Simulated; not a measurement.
**MoSTe/MoSTe (bilayer of trigonal-prismatic sheets): the gap up the ladder of methods**

Aim: the gap of MoSTe/MoSTe (bilayer of trigonal-prismatic sheets) at several levels of theory on one structure, with the time that each takes.

Calculated with an electronic-structure code; density functionals, hybrids and G0W0, plane waves, PAW.

### 1. The starting structure

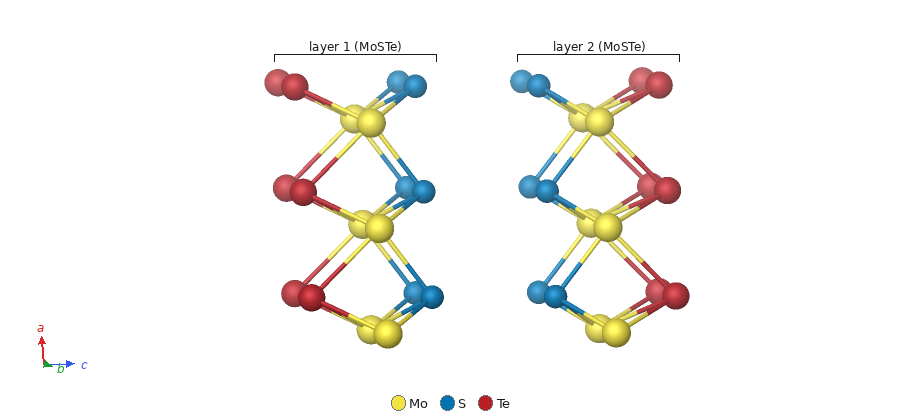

The cell as given, from the side, with the c axis across the page (molybdenum yellow, sulfur blue, tellurium red). 3×2×1 cells are drawn.

The cell holds 6 atoms: 2 Mo, 2 S and 2 Te. Its edges and angles: a = 3.326 Å, b = 3.326 Å, c = 43.700 Å, α = 90.0°, β = 90.0°, γ = 120.0°. Regions: layer 1 (MoSTe), 3 atoms (1 Mo, 1 S and 1 Te); layer 2 (MoSTe), 3 atoms (1 Mo, 1 S and 1 Te). Vacuum lies along c.

The structure was relaxed with PBE-D3(BJ). At the settings of the band run the largest force is still 0.15 eV/Å. The runs that relaxed it are not among those shown. Spin-orbit coupling is left out unless a step names it. The Coulomb interaction is cut off across the vacuum.

The logs state that the PAW files were generated under PBE.

### 2. PBE on the 6×6×1 mesh

Levels along a band path and on the mesh show where this functional puts the band edges.

This step: DFT, PBE, plane waves, PAW; PAW set soft_1.

File input.yaml:

```yaml
crystal:
  lattice:
    - [3.3255730885, 0.0, 0.0]
    - [-1.6627865443, 2.8800307768, 0.0]
    - [0.0, 0.0, 43.7]
  atoms:
    - { symbol: Mo, position: [0.3333333333, 0.6666666667, 0.4264912392] }
    - { symbol: S, position: [0.6666666667, 0.3333333333, 0.460264441] }
    - { symbol: Te, position: [0.6666666667, 0.3333333333, 0.3827576964] }
    - { symbol: Mo, position: [0.3333333333, 0.6666666667, 0.5735087608] }
    - { symbol: S, position: [0.6666666667, 0.3333333333, 0.539735559] }
    - { symbol: Te, position: [0.6666666667, 0.3333333333, 0.6172423036] }
  periodic: [true, true, false]
kpoints:
  mp_grid: { grid: [6, 6, 1] }
  band_path:
    path:
      - [0, 0, 0]
      - [0.5, 0, 0]
      - [0.3333333333333, 0.3333333333333, 0]
      - [0, 0, 0]
    npoints: 10
hamiltonian:
  xc: pbe
  pseudopotentials: { kind: paw, paw: { folder: soft_1 } }
scf:
  occupations: { method: fermi_dirac, width: 0.02 }
  n_extra_bands: 6
output:
  eigenvalues: true
  forces: true
  stress: true
  write_density: true
  write_potential: true
  elf: true
  volumetric_format: npy
```

The run is started by

```sh
> dft run input.yaml --threads 8 --pin off --max-ram 17510MiB --backend cpu --events-out ev --progress --plain --runs-dir out
```

Numbers of over 12 decimals in the logs are rounded to 6 here.

The log of the run:

```text
scf.n_extra_bands = 6 over 36 filled bands (N_el = 72.0): the run solves 42 bands
Engine: dft, aarch64-unknown-linux-gnu
Pseudopotentials: kind: paw
Pseudopotential: Mo, paw, valence charge 14, recommended cutoff 420 eV (normal), soft_1/Mo.paw
Pseudopotential: S, paw, valence charge 6, recommended cutoff 420 eV (normal), soft_1/S.paw
Pseudopotential: Te, paw, valence charge 16, recommended cutoff 420 eV (normal), soft_1/Te.paw
Functional definition: PBE
  parameter kappa = 0.804
  parameter beta = 0.066725
  exchange = pbe_x(kappa = kappa, mu = beta*pi^2/3)
  correlation = pbe_c(beta = beta)
Crystal: 6 atoms, lattice volume = 418.548 Å³
Basis set: ecut = 420 eV, 8295 PW (Γ), exchange–correlation on 48×48×600 points (8 copies of the dense FFT grid, shifted against one another)
Bands: 42, of which v1, the nominal top of the filled ones, is band 36 counted from 1 (35 counted from 0)
Symmetry: 12 space group operations
Space group: P-6m2 (ITA 187), of the structure as read, at distance tolerance 7.5e-5 Å
k-points: 7 of 36 (time reversal used)
Non-local potential: Mo, projectors of the file, l = 0: 3, l = 1: 2, l = 2: 2, l = 3: 1
Non-local potential: S, projectors of the file, l = 0: 2, l = 1: 2, l = 2: 1
Non-local potential: Te, projectors of the file, l = 0: 2, l = 1: 2, l = 2: 2, l = 3: 1
PAW form: soft (Blöchl's): semilocal exchange-correlation on the pseudo side does not see the compensation charge
PAW one-centre angular grid: Mo, 590 points (default); XC on 64 Gauss nodes
PAW one-centre angular grid: S, 110 points (default); XC on 64 Gauss nodes
PAW one-centre angular grid: Te, 590 points (default); XC on 64 Gauss nodes
Initial density: superposition of atomic densities (neutral atoms: chi_scale 0, normalization atom)
Initial wavefunctions: pseudopotential atomic-orbital guess
Functional: x = pbe(κ = 0.804, μ = 0.219515), c = pbe(β = 0.066725)
SCF iter   1: F=—  HF=-25681.604515 eV  |F-HF|=—  |Δ(HF+E_count)|=         —  Δρ=3.70e-2  dr2=1.08e1  ethr=3.10e-3  ⟨swp⟩=16.6  Hψ=2042  notcnv=0
preconditioner: auto → Resta (q_TF=auto, 2.035 Å⁻¹)  ε∞=3.0  [insulator: Δε(μ)=1.065 eV  Ē_g=7.685 eV  σ=0.020 eV  W_gap=1.00  n_scr=28 (ndim 8)  ℏωp=10.9 eV  f_vac=0.667  D(μ)=0.00/eV (n_scr^D=0)  ε∞_Penn≈3.0  vacuum switching on, ρ_ref=4.3e-3 e/Å³]
SCF iter   2: F=—  HF=-25680.207317 eV  |F-HF|=—  |Δ(HF+E_count)|=    1.40e0  Δρ=2.11e-2  dr2=7.69e0  ethr=3.10e-3  ⟨swp⟩=4.4  Hψ=797  notcnv=0  defer=12
preconditioner: auto → LDOS  [insulator: Δε(μ)=0.342 eV  Ē_g=6.862 eV  σ=0.020 eV  W_gap=0.75  n_scr=28 (ndim 8)  ℏωp=10.9 eV  f_vac=0.667  D(μ)=2.10/eV (n_scr^D=12)  ε∞_Penn≈3.5  β→1.0]
SCF iter   3: F=—  HF=-25679.637759 eV  |F-HF|=—  |Δ(HF+E_count)|=   5.70e-1  Δρ=1.05e-2  dr2=2.41e0  ethr=3.10e-3  ⟨swp⟩=4.6  Hψ=667  notcnv=0  defer=5
SCF iter   4: F=—  HF=-25679.346713 eV  |F-HF|=—  |Δ(HF+E_count)|=   2.91e-1  Δρ=4.87e-3  dr2=2.75e-1  ethr=3.10e-3  ⟨swp⟩=3.1  Hψ=442  notcnv=0  defer=7
SCF iter   5: F=—  HF=-25679.360184 eV  |F-HF|=—  |Δ(HF+E_count)|=   1.35e-2  Δρ=2.77e-3  dr2=3.58e-1  ethr=3.82e-4  ⟨swp⟩=4.1  Hψ=610  notcnv=0  defer=11
SCF iter   6: F=—  HF=-25679.332693 eV  |F-HF|=—  |Δ(HF+E_count)|=   2.75e-2  Δρ=8.31e-4  dr2=8.59e-3  ethr=3.82e-4  ⟨swp⟩=3.3  Hψ=401  notcnv=0  defer=8
SCF iter   7: F=—  HF=-25679.331949 eV  |F-HF|=—  |Δ(HF+E_count)|=   7.44e-4  Δρ=5.44e-4  dr2=4.04e-3  ethr=1.19e-5  ⟨swp⟩=4.1  Hψ=800  notcnv=0  defer=8
SCF iter   8: F=—  HF=-25679.331375 eV  |F-HF|=—  |Δ(HF+E_count)|=   5.74e-4  Δρ=2.73e-4  dr2=9.55e-4  ethr=5.61e-6  ⟨swp⟩=2.3  Hψ=441  notcnv=0  defer=8
SCF iter   9: F=—  HF=-25679.331187 eV  |F-HF|=—  |Δ(HF+E_count)|=   1.89e-4  Δρ=8.50e-5  dr2=1.55e-4  ethr=1.33e-6  ⟨swp⟩=3.4  Hψ=627  notcnv=0  defer=8
SCF iter  10: F=—  HF=-25679.331158 eV  |F-HF|=—  |Δ(HF+E_count)|=   2.87e-5  Δρ=1.77e-5  dr2=1.92e-6  ethr=2.15e-7  ⟨swp⟩=3.4  Hψ=628  notcnv=0  defer=8
SCF iter  11: F=—  HF=-25679.330981 eV  |F-HF|=—  |Δ(HF+E_count)|=   1.76e-4  Δρ=4.45e-6  dr2=7.69e-8  ethr=1.39e-10  ⟨swp⟩=24.3  Hψ=3926  notcnv=0
SCF iter  12: F=-25679.330981 eV  HF=-25679.330981 eV  |F-HF|=3.75e-9  |Δ(HF+E_count)|=   6.29e-8  Δρ=1.08e-6  dr2=7.68e-9  ethr=1.07e-10  ⟨swp⟩=11.4  Hψ=2588  notcnv=0
SCF 1 converged in 12 iterations: F = -25679.330981 eV  dr2 = 7.68e-9
[...]
NSCF: frozen V_eff on 31 k-points
SCF converged after 12 iterations
Free energy (F): -25679.330981 eV
Harris-Foulkes:  -25679.330981 eV  (|F-HF|=3.75e-9)
Internal energy: -25679.330981 eV  (E = F + TS)
E sigma→0 (E₀):  -25679.330981 eV
Entropy (-TS):   -0.000000 eV (-0.000 meV/atom)
Fermi energy:    -3.589055 eV
--- Per-component energies (eV) ---
  E_band       = -1894.540487
  E_kinetic    = 1402.713145
  E_local      = -314653.360299  (includes V_loc(G=0)·N_el)
  E_nonlocal   = 499.773200
  E_hartree    = 156399.538158
  E_xc         = -775.714460
  E_vxc        = -809.517075  (∫ρ·V_xc dr)
  E_paw        = -16984.945671  (= ΣΔE_a)
  E_vpaw       = -1133.222005  (= ΣTr[D̂ρ^β])
  E_aug_tail   = 0.000273  (compensation charges beyond the density's cutoff)
  E_ewald      = 148432.664673
  E_smearing   = -0.000000  (= −TS)
  E_closure    = -0.000000  (closes the sum)
  Σ components = -25679.330981   (vs F -25679.330981, Δ=0.00e0)
--- Forces (eV/Å), atoms counted from 1 ---
  atom   1  Mo    -0.00000000     0.00000000    -0.03680230
  atom   2  S      0.00000000     0.00000000     0.02215221
  atom   3  Te    -0.00000000    -0.00000000    -0.14671276
  atom   4  Mo     0.00000000     0.00000000     0.03680230
  atom   5  S      0.00000000     0.00000000    -0.02215221
  atom   6  Te    -0.00000000     0.00000000     0.14671276
  max |Σ_I F_I| component: 5.55e-17 eV/Å
--- 2D stress c σ (N/m, compression-positive) ---
        4.138192       0.000000       0.000000
        0.000000       4.138192       0.000000
        0.000000       0.000000       0.000000
  P = ½ c Tr σ = 4.1382 N/m
--- Band table (eV; the first three rows and the last of 7) ---
  k-point 0: bands = [... 32 lower, -5.3446, -5.3446, -4.8138, -3.8521, -1.8641 (-1.8641°), -1.8641 (-1.8641°), -1.7659, -1.7659, ... 2 higher]
  k-point 1: bands = [... 32 lower, -5.5599, -5.5585, -4.9104, -4.3214, -2.5231, -2.4281, -2.1011, -1.8872, ... 2 higher]
  k-point 2: bands = [... 32 lower, -5.5119, -5.2627, -5.2516, -5.1413, -3.0773, -2.9741, -2.5417, -2.5046, ... 2 higher]
  k-point 6: bands = [... 32 lower, -6.7120, -6.3108, -4.7539, -4.7444, -3.2366, -3.2356, -2.3753, -2.1821, ... 2 higher]
  ° read free of the cell's end (the report's vacuum.weakly_bound_levels)
```

Elapsed: 6.7 s, on 8 threads of Arm Neoverse V1, shared host; peak memory 1.3 GiB; 51 s of CPU time.

This step gave:

- filled bands: 36
- gap: 0.5228 eV
- valence top at: Γ
- conduction bottom at: k = (0.200, 0.200, 0.000)
- least direct gap: 1.450 eV
- cell height: 43.7 Å
- thickness between outer atoms: 10.25 Å
- ionisation potential (top face): 3.852 eV
- electron affinity (top face): 3.329 eV

Over mesh and path the gap is 0.523 eV, from k = Γ to k = (0.200, 0.200, 0.000). The least direct gap found is 1.450 eV, at k = (0.167, 0.167, 0.000).

### 3. PBE+SOC on the 6×6×1 mesh

This run has two-component orbitals with spin-orbit coupling.

This step: DFT, PBE with spin-orbit coupling, plane waves, PAW; PAW set soft_1.

input.yaml: that of step 2 with these lines changed.

```diff
@@ -17,13 +17,17 @@
     path:
-      - [0, 0, 0]
-      - [0.5, 0, 0]
-      - [0.3333333333333, 0.3333333333333, 0]
-      - [0, 0, 0]
-    npoints: 10
+      - [0.0, 0.0, 0.0]
+      - [0.5, 0.0, 0.0]
+      - [0.3333333333, 0.3333333333, 0.0]
+      - [0.2, 0.2, 0.0]
+      - [0.1666666667, 0.1666666667, 0.0]
+    npoints: 1
 hamiltonian:
   xc: pbe
-  pseudopotentials: { kind: paw, paw: { folder: soft_1 } }
+  pseudopotentials: { kind: paw_fr, paw: { folder: soft_1 } }
 scf:
   occupations: { method: fermi_dirac, width: 0.02 }
-  n_extra_bands: 6
+  n_extra_bands: 12
+magnetization:
+  noncollinear: true
+  spin_orbit: true
 output:
@@ -32,5 +36 @@
   stress: true
-  write_density: true
-  write_potential: true
-  elf: true
-  volumetric_format: npy
```

The log of the run:

```text
[...]
non-collinear run that drives no moment, with spin-orbit: no starting moment large enough to seed its density (crystal.atoms[].spin), no starting occupations that ask for one, no magnetisation constraint and no magnetic field, so the semilocal B_xc is pinned to zero
Crystal: 6 atoms, lattice volume = 418.548 Å³
Basis set: ecut = 420 eV, 8295 PW (Γ), exchange–correlation on 48×48×600 points (8 copies of the dense FFT grid, shifted against one another)
Bands: 84, of which v1, the nominal top of the filled ones, is band 72 counted from 1 (71 counted from 0)
Symmetry: 12 space group operations + 12 with time reversal
[...]
k-points: 7 of 36 (time reversal used)
Projection manifold: j_resolved (fully-relativistic pseudo-atomic orbitals)
[...]
atom   4  Mo    -0.00000000     0.00000000     0.02347088
  atom   5  S      0.00000000    -0.00000000    -0.02236294
  atom   6  Te    -0.00000000    -0.00000000     0.16012861
  max |Σ_I F_I| component: 3.01e-17 eV/Å
--- 2D stress c σ (N/m, compression-positive) ---
        4.212890       0.000000       0.000000
        0.000000       4.212890       0.000000
        0.000000       0.000000       0.000000
  P = ½ c Tr σ = 4.2129 N/m
--- Band table (eV; the first three rows and the last of 7) ---
  k-point 0: bands = [... 68 lower, -4.7933, -4.7933, -3.8406, -3.8406, -1.8789 (-1.8789°), -1.8789 (-1.8789°), -1.8352 (-1.8352°), -1.8352 (-1.8352°), ... 8 higher]
  k-point 1: bands = [... 68 lower, -4.8986, -4.8986, -4.3113, -4.3113, -2.5381, -2.5381, -2.4521, -2.4521, ... 8 higher]
  k-point 2: bands = [... 68 lower, -5.2143, -5.2143, -5.1214, -5.1214, -3.0683, -3.0683, -2.9566, -2.9566, ... 8 higher]
  k-point 6: bands = [... 68 lower, -4.8297, -4.8227, -4.6467, -4.6365, -3.2402, -3.2401, -3.2135, -3.2128, ... 8 higher]
  ° read free of the cell's end (the report's vacuum.weakly_bound_levels)
[key lines of the parts left out:]
SCF converged after 11 iterations
Magnetization: |M| = 0.0000 μB,  M = (+0.0000, +0.0000, +0.0000) μB
Free energy (F): -25687.093860 eV
Fermi energy:    -3.581788 eV
```

The job ended after 25 s (8 threads; peak memory 3.6 GiB).

This step gave:

```
gap                             : 0.5229 eV
valence top at                  : Γ
conduction bottom at            : k = (0.200, 0.200, 0.000)
least direct gap                : 1.388 eV
cell height                     : 43.7 Å
thickness between outer atoms   : 10.25 Å
ionisation potential (top face) : 3.841 eV
electron affinity (top face)    : 3.318 eV
```

Over mesh and listed points the gap is 0.523 eV, from k = Γ to k = (0.200, 0.200, 0.000). The least direct gap found is 1.388 eV, at k = (0.167, 0.167, 0.000). PBE+SOC against PBE: 0.523 − 0.523 = +0.000 eV, with the same mesh, set of files (read in its fully relativistic form for the spin-orbit run) and cutoff, and both edges at the same k points. The spin-orbit run sees mesh and listed points alone, so its gap is an upper bound: the coupling can move an edge off these points, the more so as this crystal has no centre of inversion, and the change over the zone, its sign included where it is small, is not known.

### 4. HSE06 on the 6×6×1 mesh

HSE06 mixes in a quarter of exact exchange at short range.

This step: DFT, HSE06, plane waves, PAW; PAW set soft_1.

input.yaml: that of step 3 with these lines changed.

```diff
@@ -24,13 +24,8 @@
 hamiltonian:
-  xc: pbe
-  pseudopotentials: { kind: paw_fr, paw: { folder: soft_1 } }
+  xc: hse06
+  pseudopotentials: { kind: paw, paw: { folder: soft_1 } }
 scf:
-  occupations: { method: fermi_dirac, width: 0.02 }
-  n_extra_bands: 12
-magnetization:
-  noncollinear: true
-  spin_orbit: true
+  occupations: { method: fixed }
+  n_extra_bands: 6
 output:
   eigenvalues: true
-  forces: true
-  stress: true
```

The log of the run:

```text
[...]
davidson cushion auto → on  (no smearing: the cushion is to keep the highest requested band from converging to the state above it; pin scf.eigensolver.cushion to override)
Crystal: 6 atoms, lattice volume = 418.548 Å³
Basis set: ecut = 420 eV, 8295 PW (Γ)
Bands: 42, of which v1, the nominal top of the filled ones, is band 36 counted from 1 (35 counted from 0)
Symmetry: 12 space group operations
[...]
k-points: 7 of 36 (time reversal used)
[...]
k-point 0: bands = [... 32 lower, -5.7931, -5.7931, -5.1886, -4.1685, -1.5104, -1.5104, -1.4089, -1.4089, ... 2 higher]
  k-point 1: bands = [... 32 lower, -6.0455, -6.0440, -5.3334, -4.6986, -2.2936, -2.1915, -1.7570, -1.5770, ... 2 higher]
  k-point 2: bands = [... 32 lower, -6.0022, -5.7328, -5.7217, -5.6164, -2.8867, -2.7800, -2.3207, -2.2836, ... 2 higher]
  k-point 6: bands = [... 32 lower, -7.3792, -6.9591, -5.0805, -5.0683, -3.0989, -3.0980, -2.1116, -1.9131, ... 2 higher]
  the weakly bound empty levels are not read free of the cell's end (exact_exchange)
[key lines of the parts left out:]
Free energy (F): -25693.122251 eV
Fermi energy:    -4.168453 eV
```

The job ended after 88 s (8 threads; peak memory 7.3 GiB).

Numbers from this step:

| Quantity | Value |
| --- | --- |
| gap | 0.9768 eV |
| valence top at | Γ |
| conduction bottom at | k = (0.200, 0.200, 0.000) |
| least direct gap | 1.969 eV |
| ionisation potential (top face) | 4.168 eV |
| electron affinity (top face) | 3.191 eV |
| exact-exchange fraction | 0.25 |

Over mesh and listed points the gap is 0.977 eV, from k = Γ to k = (0.200, 0.200, 0.000). The least direct gap found is 1.969 eV, at k = (0.333, 0.333, 0.000). On the 6×6×1 mesh alone the same run gives 1.029 eV, so that mesh misses an edge of HSE06: 1.029 − 0.977 = +0.052 eV. HSE06 against PBE: 0.977 − 0.523 = +0.454 eV, with the same mesh, files and cutoff, and both edges at the same k points. The program's warnings for this run: metallic iterate.

### 5. G0W0@PBE, 6×6×1 mesh, 617 empty bands, screening to 75 eV, PAW set soft_1 files

G0W0 replaces the xc potential by a self-energy built once from the orbitals of the start. Levels are corrected in the window of bands that the input names, at points of the mesh.

This step: G0W0 on PBE, plane waves, PAW; PAW set soft_1.

input.yaml: that of step 4 with these lines changed.

```diff
@@ -15,12 +15,4 @@
   mp_grid: { grid: [6, 6, 1] }
-  band_path:
-    path:
-      - [0.0, 0.0, 0.0]
-      - [0.5, 0.0, 0.0]
-      - [0.3333333333, 0.3333333333, 0.0]
-      - [0.2, 0.2, 0.0]
-      - [0.1666666667, 0.1666666667, 0.0]
-    npoints: 1
 hamiltonian:
-  xc: hse06
+  xc: pbe
   pseudopotentials: { kind: paw, paw: { folder: soft_1 } }
@@ -28,4 +20,8 @@
   occupations: { method: fixed }
-  n_extra_bands: 6
-output:
-  eigenvalues: true
+  convergence: { dr2_threshold: 1.0e-10 }
+gw:
+  n_empty_bands: 617
+  ecut_chi: 75.0
+  qp_bands: [v2, c2]
+  qp_kpoints: band_edges
+  screening: { model: contour_deformation }
```

The log of the run:

```text
[...]
Crystal: 6 atoms, lattice volume = 418.548 Å³
Basis set: ecut = 420 eV, 8295 PW (Γ)
Bands: 44, of which v1, the nominal top of the filled ones, is band 36 counted from 1 (35 counted from 0)
Symmetry: 12 space group operations
[...]
k-points: 7 of 36 (time reversal used)
[...]
1    38     -2.4280   -13.0375    -3.7365   -17.2566  0.7223    -1.9375    -1.9455  root
[...]
6    35     -4.7539   -18.3451     0.4700   -17.9806  0.7111    -4.6485    -4.6482  root
     6    36     -4.7444   -18.3560     0.4598   -18.0061  0.7115    -4.6348    -4.6345  root
     6    37     -3.2366   -15.6401    -3.7723   -20.0369  0.7026    -2.5990    -2.6120  root
     6    38     -3.2356   -15.6485    -3.7688   -20.0421  0.7026    -2.5978    -2.6108  root
[key lines of the parts left out:]
SCF converged after 14 iterations
Free energy (F): -25679.331006 eV
Fermi energy:    -3.852060 eV
```

The job ended after 8.5 min (8 threads; peak memory 13 GiB; 65 min of CPU time).

This step gave:

| Property | Result |
| --- | --- |
| bands summed | 653 |
| plane waves in the screening matrix | 643 |
| G0W0 gap over the corrected points | 0.9860 eV |
| k of the valence top | 0, 0, 0 |
| k of the conduction bottom | 0.1667, 0.1667, 0 |
| starting gap on the mesh | 0.5629 eV |
| Z at the valence top | 0.7140 |
| Z at the conduction bottom | 0.7251 |
| least direct G0W0 gap over the corrected points | 1.924 eV |

Over 6 of 7 irreducible mesh points the G0W0 gap is 0.986 eV, from k = Γ to k = (0.167, 0.167, 0.000). The PBE gap of this run on the mesh is 0.563 eV. The two states that bound the G0W0 gap lie that far apart at the start, so the correction of the gap is 0.986 − 0.563 = +0.423 eV. The program's warnings for this run: metallic iterate.

[end of part 1 of 2]

[Paths, hosts, dates, memory and timing lines, banners, echoed tables and standing remarks are left out of the program output.]

[Logs are printed without paths, hosts, clocks, repeated set-up lines and the standing remarks that a program may print on its own settings, such as how far it seeks lower states.]

[Runs of the session that timed out or met a known fault of the program may be left out.]

[Cells called generated may have been cut or substituted from an entry of the Crystallography Open Database or the Materials Project.]

[Hosts, paths, dates, database ids (printed as entryN), source tags and the programs' standing remarks are cut or masked in the printed files.]
